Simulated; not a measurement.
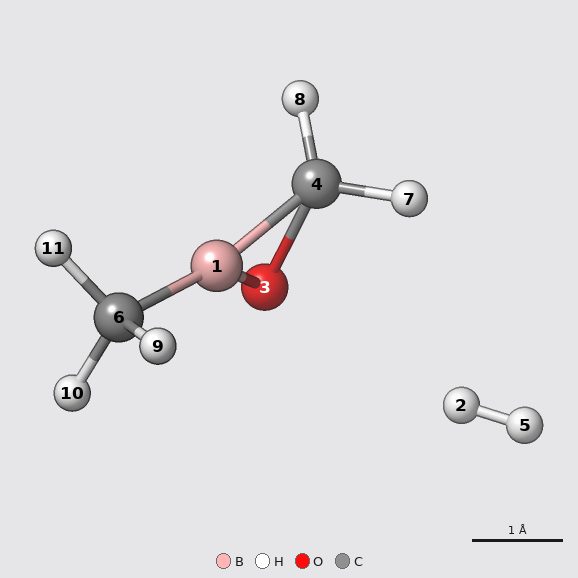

The geometry was computed by an optimisation with PBE0-D4/def2-TZVP.

Give the bond lengths.

```tsv
bond	length (Å)
B1–O3	1.335
B1–C4	1.514
B1–C6	1.542
H2–H5	0.747
O3–C4	1.499
C4–H7	1.087
C4–H8	1.087
C6–H9	1.094
C6–H10	1.091
C6–H11	1.094
```

Run time: the PBE0-D4/def2-TZVP run behind this (11 atoms in its input) took 3.5 min on 4 threads of Intel Xeon at 2.5 GHz. The host was shared with other jobs. The program was a development build.
